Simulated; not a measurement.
**Nudged elastic band, with input and output: AlN2H6Cl (part 1 of 2)**

The run: nudged elastic band of AlN2H6Cl. Method and program: RKS B3LYP-D4/6-31G*.

The run did not end well. One setting was made poor on purpose. It belongs to a series of runs on one base structure; here: band between the two ends.

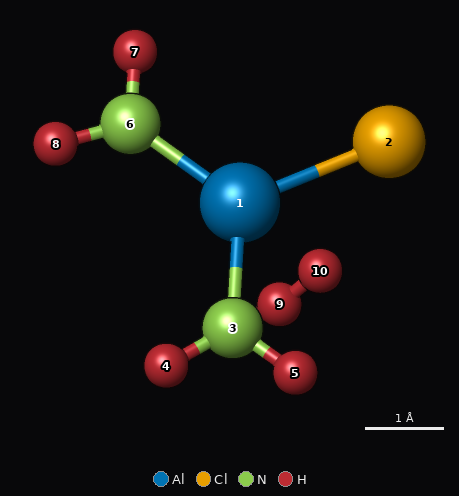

The starting structure (ball-and-stick view, seen at a tilt; atoms are numbered from 1 in the order of the input). Sticks mark near contacts. Bond lengths as drawn: Al–Cl 2.12 Å, Al–N 1.77 Å, H–H 0.74 Å and H–N 1.01 Å.

What the run reported

- outcome: not converged
- highest image above the start (band not converged): 1.986 eV
- highest image above the end: 0.485 eV
- hardware: 1 thread of Arm Neoverse V2, 24 GiB of memory available, shared host
- wall time: 15 min
- peak memory: 0.19 GiB

What went wrong

The run did not converge: “NEB band did not converge after 41 iterations: max|band force component| = 4.28e-1 eV/Å (threshold 3.0e-2); raise `neb.max_iterations` in a new run, which can start from the last band evaluated (`neb.initial_path`, with `crystal.atoms` and `neb.final_atoms` set to its first and last images), add images, or start from endpoints closer to local minima …” Its last values aren't those of a finished run. A deliberately poor setting: step length.

Input
```yaml
crystal:
  periodic: [false, false, false]
  atoms:
    - { symbol: Al, position_ang: [0.00688, -0.33624, -0.08894] }
    - { symbol: Cl, position_ang: [0.003157, -0.60113, 2.014166] }
    - { symbol: "N", position_ang: [1.569372, -0.179457, -0.904888] }
    - { symbol: H, position_ang: [1.70237, -0.046623, -1.898698] }
    - { symbol: H, position_ang: [2.459052, -0.199051, -0.424161] }
    - { symbol: "N", position_ang: [-1.553394, -0.312551, -0.924] }
    - { symbol: H, position_ang: [-2.443144, -0.413662, -0.453524] }
    - { symbol: H, position_ang: [-1.685769, -0.195315, -1.919995] }
    - { symbol: H, position_ang: [0.055998, 3.047956, 1.000058] }
    - { symbol: H, position_ang: [0.039879, 2.501172, 1.504981] }
basis:
  gaussian: { orbitals: "6-31G*" }
hamiltonian:
  xc: b3lyp
  dispersion: d4
neb:
  order_check: false
  images: 7
  f_tol: 0.03
  max_iterations: 41
  max_displacement: 0.5
  optimiser: fire
  final_atoms:
    - { symbol: Al, position_ang: [0.00264862, 0.44870812, -0.5863823] }
    - { symbol: Cl, position_ang: [0.05561775, 1.28718242, 3.65413548] }
    - { symbol: "N", position_ang: [1.57316957, -0.10968067, -1.19985688] }
    - { symbol: H, position_ang: [1.7221077, -0.77247165, -1.94971417] }
    - { symbol: H, position_ang: [2.46079995, 0.19321329, -0.81912317] }
    - { symbol: "N", position_ang: [-1.54959491, -0.09979747, -1.25316427] }
    - { symbol: H, position_ang: [-1.67666424, -0.76270578, -2.00670625] }
    - { symbol: H, position_ang: [-2.44744224, 0.21131199, -0.90471897] }
    - { symbol: H, position_ang: [-0.01431324, 1.48991626, 0.61627913] }
    - { symbol: H, position_ang: [0.02807203, 1.37942249, 2.35425038] }
  initial_path:
    images:
      - { positions_ang: [[0.00688, -0.33624, -0.08894], [0.003157, -0.60113, 2.014166], [1.569372, -0.179457, -0.904888], [1.70237, -0.046623, -1.898698], [2.459052, -0.199051, -0.424161], [-1.553394, -0.312551, -0.924], [-2.443144, -0.413662, -0.453524], [-1.685769, -0.195315, -1.919995], [0.055998, 3.047956, 1.000058], [0.039879, 2.501172, 1.504981]] }
      - { positions_ang: [[0.00456393, -0.24893909, -0.06201183], [-0.00386459, -0.40950638, 2.15916673], [1.59418868, -0.14601853, -0.90987689], [1.81074309, -0.2793231, -1.7034906], [2.37529152, 0.06411879, -0.63131402], [-1.57920288, -0.24485929, -0.93154625], [-2.41429563, -0.52278285, -0.54350511], [-1.73903694, 0.03760171, -1.84801518], [0.06171859, 2.73784952, 0.87525295], [0.04429522, 2.27695823, 1.50033921]] }
      - { positions_ang: [[0.00224787, -0.16163818, -0.03508366], [-0.01088619, -0.21788277, 2.30416745], [1.61900537, -0.11258006, -0.91486579], [1.91911618, -0.51202321, -1.50828321], [2.29153105, 0.32728858, -0.83846704], [-1.60501176, -0.17716757, -0.9390925], [-2.38544727, -0.6319037, -0.63348622], [-1.79230488, 0.27051841, -1.77603537], [0.06743919, 2.42774304, 0.75044791], [0.04871144, 2.05274446, 1.49569743]] }
      - { positions_ang: [[-6.82e-05, -0.07433727, -0.00815549], [-0.01790778, -0.02625915, 2.44916818], [1.64382205, -0.07914159, -0.91985468], [2.02748927, -0.74472331, -1.31307581], [2.20777057, 0.59045837, -1.04562007], [-1.63082063, -0.10947586, -0.94663875], [-2.3565989, -0.74102456, -0.72346733], [-1.84557282, 0.50343512, -1.70405555], [0.07315978, 2.11763656, 0.62564286], [0.05312766, 1.82853069, 1.49105564]] }
      - { positions_ang: [[-0.00238427, 0.01296365, 0.01877268], [-0.02492938, 0.16536446, 2.5941689], [1.66863873, -0.04570312, -0.92484358], [2.13586236, -0.97742342, -1.11786842], [2.1240101, 0.85362817, -1.25277309], [-1.65662951, -0.04178415, -0.954185], [-2.32775053, -0.85014541, -0.81344843], [-1.89884076, 0.73635182, -1.63207574], [0.07888038, 1.80753008, 0.50083781], [0.05754389, 1.60431692, 1.48641386]] }
      - { positions_ang: [[-0.00112605, 0.12189976, -0.13251606], [-0.0047926, 0.44581895, 2.85916055], [1.64477144, -0.06169751, -0.9935969], [2.03242369, -0.92618547, -1.32582986], [2.20820756, 0.68852445, -1.14436061], [-1.62987086, -0.05628748, -1.02892982], [-2.16497896, -0.8282855, -1.11176289], [-2.03599113, 0.60509187, -1.45023654], [0.05558197, 1.72812662, 0.52969814], [0.05017592, 1.54809331, 1.70337299]] }
      - { positions_ang: [[0.00013218, 0.23083588, -0.28380481], [0.01534419, 0.72627344, 3.12415219], [1.62090415, -0.0776919, -1.06235023], [1.92898503, -0.87494753, -1.53379129], [2.29240502, 0.52342073, -1.03594813], [-1.60311221, -0.07079081, -1.10367464], [-2.00220739, -0.80642559, -1.41007734], [-2.1731415, 0.47383191, -1.26839735], [0.03228357, 1.64872317, 0.55855847], [0.04280796, 1.4918697, 1.92033212]] }
      - { positions_ang: [[0.0013904, 0.339772, -0.43509355], [0.03548097, 1.00672793, 3.38914384], [1.59703686, -0.09368628, -1.13110355], [1.82554637, -0.82370959, -1.74175273], [2.37660249, 0.35831701, -0.92753565], [-1.57635356, -0.08529414, -1.17841945], [-1.83943582, -0.78456568, -1.70839179], [-2.31029187, 0.34257195, -1.08655816], [0.00898516, 1.56931972, 0.5874188], [0.03544, 1.4356461, 2.13729125]] }
      - { positions_ang: [[0.00264862, 0.44870812, -0.5863823], [0.05561775, 1.28718242, 3.65413548], [1.57316957, -0.10968067, -1.19985688], [1.7221077, -0.77247165, -1.94971417], [2.46079995, 0.19321329, -0.81912317], [-1.54959491, -0.09979747, -1.25316427], [-1.67666424, -0.76270578, -2.00670625], [-2.44744224, 0.21131199, -0.90471897], [-0.01431324, 1.48991626, 0.61627913], [0.02807203, 1.37942249, 2.35425038]] }
```

Launched with:
```bash
dft run input.yaml --threads 1 --pin off --max-ram 2048MiB --backend cpu --events-out ev --progress --plain --runs-dir out
```

Log
```
Engine: dft, aarch64-unknown-linux-gnu
Functional definition: B3LYP
  parameter a0 = 0.2
  parameter ax = 0.72
  parameter ac = 0.81
  exchange = (1 - a0 - ax)*slater_x + ax*b88_x + a0*exact_x
  correlation = (1 - ac)*vwn_rpa_c + ac*lyp_c
885 factors; integrals over basis functions are off by at most 4.5e-4 eV
mean field evaluation 1: about -22187.5975 eV, gradient 8.1e1 eV
mean field evaluation 2: about -22168.8555 eV, gradient 1.2e2 eV
mean field evaluation 4: about -22200.5650 eV, gradient 3.7e0 eV
mean field evaluation 8: about -22200.6070 eV, gradient 1.3e-1 eV
mean field evaluation 16: about -22200.6070 eV, gradient 7.4e-6 eV
mean field -22200.60702957 eV, -815.8572602246 hartree, gradient 7.4e-6 eV, S^2 0.000000; 0 other end points of the search recorded, 0 dependent functions left out
the calculation of the forces begins
reference -22200.60728952 eV, -815.8572697778 hartree; 25, 25 occupied and 55, 55 virtual orbitals, 885 factors
884 factors; integrals over basis functions are off by at most 7.7e-4 eV
mean field evaluation 32: about -22199.1657 eV, gradient 1.0e-5 eV
mean field -22199.16567327 eV, -815.8042913579 hartree, gradient 1.0e-5 eV, S^2 0.000000; 0 other end points of the search recorded, 0 dependent functions left out
[... from here on the field's lines of each further geometry are left out, up to the last ...]
NEB iter   1: max|band force component| = 2.350e1 eV/Å  barrier→ = 5.1202 eV  barrier← = 3.6187 eV  Δτ_max = 0.4116 Å  (230 SCF iters)
NEB iter   2: max|band force component| = 2.493e1 eV/Å  barrier→ = 6.8801 eV  barrier← = 5.3786 eV  Δτ_max = 0.1015 Å  (222 SCF iters)
NEB iter   3: max|band force component| = 1.351e1 eV/Å  barrier→ = 3.6968 eV  barrier← = 2.1954 eV  Δτ_max = 0.1561 Å  (202 SCF iters)
NEB iter   4: max|band force component| = 4.104e0 eV/Å  barrier→ = 2.6716 eV  barrier← = 1.1701 eV  Δτ_max = 0.1698 Å  (199 SCF iters)
NEB iter   5: max|band force component| = 5.843e0 eV/Å  barrier→ = 2.5686 eV  barrier← = 1.0672 eV  Δτ_max = 0.0063 Å  (196 SCF iters)
NEB iter   6: max|band force component| = 5.181e0 eV/Å  barrier→ = 2.5591 eV  barrier← = 1.0576 eV  Δτ_max = 0.0119 Å  (166 SCF iters)
NEB iter   7: max|band force component| = 4.300e0 eV/Å  barrier→ = 2.5417 eV  barrier← = 1.0402 eV  Δτ_max = 0.0160 Å  (180 SCF iters)
NEB iter   8: max|band force component| = 3.970e0 eV/Å  barrier→ = 2.5192 eV  barrier← = 1.0178 eV  Δτ_max = 0.0184 Å  (187 SCF iters)
NEB iter   9: max|band force component| = 3.524e0 eV/Å  barrier→ = 2.4945 eV  barrier← = 0.9930 eV  Δτ_max = 0.0215 Å  (193 SCF iters)
NEB iter  10: max|band force component| = 2.952e0 eV/Å  barrier→ = 2.4690 eV  barrier← = 0.9675 eV  Δτ_max = 0.0251 Å  (189 SCF iters)
NEB iter  11: max|band force component| = 2.268e0 eV/Å  barrier→ = 2.4430 eV  barrier← = 0.9416 eV  Δτ_max = 0.0024 Å  (194 SCF iters)
NEB iter  12: max|band force component| = 2.229e0 eV/Å  barrier→ = 2.4391 eV  barrier← = 0.9377 eV  Δτ_max = 0.0048 Å  (146 SCF iters)
NEB iter  13: max|band force component| = 2.150e0 eV/Å  barrier→ = 2.4315 eV  barrier← = 0.9300 eV  Δτ_max = 0.0071 Å  (160 SCF iters)
NEB iter  14: max|band force component| = 2.029e0 eV/Å  barrier→ = 2.4205 eV  barrier← = 0.9190 eV  Δτ_max = 0.0093 Å  (165 SCF iters)
NEB iter  15: max|band force component| = 1.861e0 eV/Å  barrier→ = 2.4065 eV  barrier← = 0.9050 eV  Δτ_max = 0.0114 Å  (171 SCF iters)
NEB iter  16: max|band force component| = 1.642e0 eV/Å  barrier→ = 2.3899 eV  barrier← = 0.8885 eV  Δτ_max = 0.0132 Å  (173 SCF iters)
NEB iter  17: max|band force component| = 1.370e0 eV/Å  barrier→ = 2.3712 eV  barrier← = 0.8697 eV  Δτ_max = 0.0162 Å  (174 SCF iters)
NEB iter  18: max|band force component| = 1.008e0 eV/Å  barrier→ = 2.3484 eV  barrier← = 0.8469 eV  Δτ_max = 0.0189 Å  (174 SCF iters)
NEB iter  19: max|band force component| = 9.700e-1 eV/Å  barrier→ = 2.3216 eV  barrier← = 0.8201 eV  Δτ_max = 0.0207 Å  (178 SCF iters)
NEB iter  20: max|band force component| = 8.806e-1 eV/Å  barrier→ = 2.2914 eV  barrier← = 0.7900 eV  Δτ_max = 0.0209 Å  (175 SCF iters)
NEB iter  21: max|band force component| = 7.983e-1 eV/Å  barrier→ = 2.2593 eV  barrier← = 0.7578 eV  Δτ_max = 0.0195 Å  (176 SCF iters)
NEB iter  22: max|band force component| = 1.198e0 eV/Å  barrier→ = 2.2271 eV  barrier← = 0.7256 eV  Δτ_max = 0.0231 Å  (194 SCF iters)
NEB iter  23: max|band force component| = 1.474e0 eV/Å  barrier→ = 2.1966 eV  barrier← = 0.6952 eV  Δτ_max = 0.0263 Å  (197 SCF iters)
NEB iter  24: max|band force component| = 1.291e0 eV/Å  barrier→ = 2.1679 eV  barrier← = 0.6664 eV  Δτ_max = 0.0051 Å  (192 SCF iters)
NEB iter  25: max|band force component| = 1.064e0 eV/Å  barrier→ = 2.1634 eV  barrier← = 0.6619 eV  Δτ_max = 0.0094 Å  (153 SCF iters)
NEB iter  26: max|band force component| = 6.686e-1 eV/Å  barrier→ = 2.1555 eV  barrier← = 0.6540 eV  Δτ_max = 0.0120 Å  (163 SCF iters)
NEB iter  27: max|band force component| = 5.205e-1 eV/Å  barrier→ = 2.1455 eV  barrier← = 0.6440 eV  CI = image 5  Δτ_max = 0.0020 Å  (166 SCF iters)
NEB iter  28: max|band force component| = 5.073e-1 eV/Å  barrier→ = 2.1434 eV  barrier← = 0.6420 eV  CI = image 5  Δτ_max = 0.0040 Å  (143 SCF iters)
NEB iter  29: max|band force component| = 4.821e-1 eV/Å  barrier→ = 2.1396 eV  barrier← = 0.6381 eV  CI = image 5  Δτ_max = 0.0060 Å  (149 SCF iters)
NEB iter  30: max|band force component| = 4.478e-1 eV/Å  barrier→ = 2.1343 eV  barrier← = 0.6328 eV  CI = image 5  Δτ_max = 0.0078 Å  (155 SCF iters)
NEB iter  31: max|band force component| = 4.091e-1 eV/Å  barrier→ = 2.1277 eV  barrier← = 0.6263 eV  CI = image 5  Δτ_max = 0.0095 Å  (158 SCF iters)
NEB iter  32: max|band force component| = 3.783e-1 eV/Å  barrier→ = 2.1203 eV  barrier← = 0.6188 eV  CI = image 5  Δτ_max = 0.0110 Å  (157 SCF iters)
NEB iter  33: max|band force component| = 4.306e-1 eV/Å  barrier→ = 2.1120 eV  barrier← = 0.6105 eV  CI = image 5  Δτ_max = 0.0139 Å  (160 SCF iters)
NEB iter  34: max|band force component| = 4.640e-1 eV/Å  barrier→ = 2.1019 eV  barrier← = 0.6005 eV  CI = image 5  Δτ_max = 0.0181 Å  (161 SCF iters)
NEB iter  35: max|band force component| = 4.685e-1 eV/Å  barrier→ = 2.0898 eV  barrier← = 0.5883 eV  CI = image 5  Δτ_max = 0.0233 Å  (169 SCF iters)
NEB iter  36: max|band force component| = 4.387e-1 eV/Å  barrier→ = 2.0755 eV  barrier← = 0.5741 eV  CI = image 5  Δτ_max = 0.0299 Å  (171 SCF iters)
NEB iter  37: max|band force component| = 3.780e-1 eV/Å  barrier→ = 2.0596 eV  barrier← = 0.5581 eV  CI = image 5  Δτ_max = 0.0374 Å  (173 SCF iters)
NEB iter  38: max|band force component| = 3.457e-1 eV/Å  barrier→ = 2.0424 eV  barrier← = 0.5410 eV  CI = image 5  Δτ_max = 0.0460 Å  (184 SCF iters)
NEB iter  39: max|band force component| = 3.284e-1 eV/Å  barrier→ = 2.0241 eV  barrier← = 0.5226 eV  CI = image 5  Δτ_max = 0.0559 Å  (188 SCF iters)
NEB iter  40: max|band force component| = 3.411e-1 eV/Å  barrier→ = 2.0049 eV  barrier← = 0.5034 eV  CI = image 5  Δτ_max = 0.0679 Å  (183 SCF iters)
the calculation of the forces begins
reference -22198.91603476 eV, -815.7951173118 hartree; 25, 25 occupied and 55, 55 virtual orbitals, 885 factors
these checks for a lower state are left out or cut short: starts, cluster_reference, orbital_swaps, neighbouring_geometries, increment
885 factors; integrals over basis functions are off by at most 7.3e-4 eV
mean field -22199.10323267 eV, -815.8019967080 hartree, gradient 8.7e-5 eV, S^2 0.000000; 0 other end points of the search recorded, 0 dependent functions left out
the calculation of the forces begins
reference -22199.10350641 eV, -815.8020067677 hartree; 25, 25 occupied and 55, 55 virtual orbitals, 885 factors
NEB iter  41: max|band force component| = 4.279e-1 eV/Å  barrier→ = 1.9861 eV  barrier← = 0.4847 eV  CI = image 5  Δτ_max = 0.0820 Å  (190 SCF iters)
```

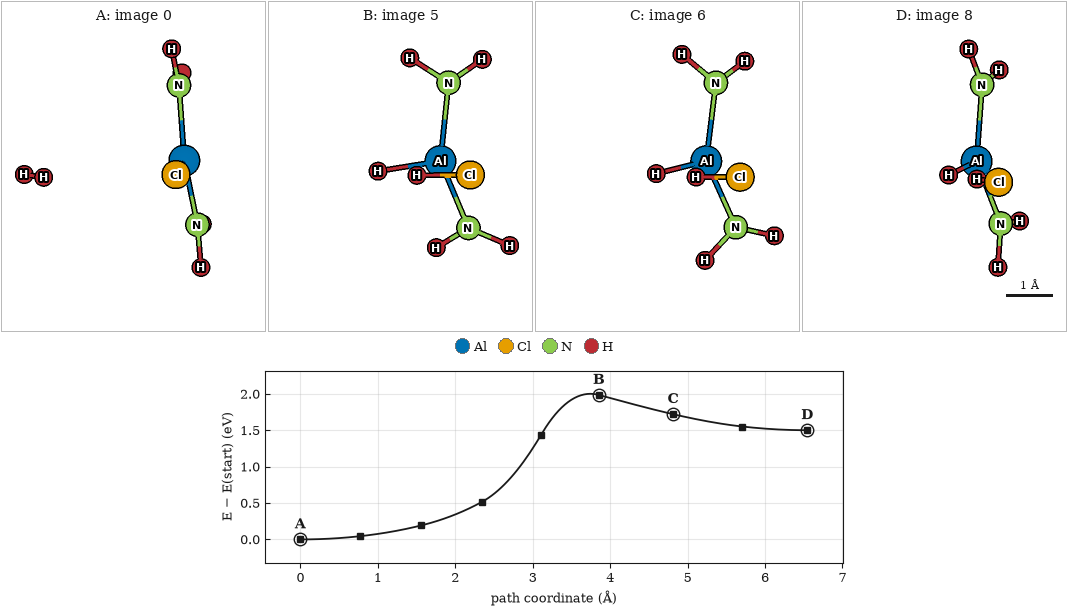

Images of the last band (counted from 0; ball-and-stick, seen at an oblique angle) above the energy along the path; the line is a cubic interpolation that uses the forces. The highest image is number 5, 1.986 eV above the start and 0.485 eV above the end (the climbing image); the end lies 1.501 eV above the start. The path is 6.54 Å long. The band had not converged after 41 iterations.
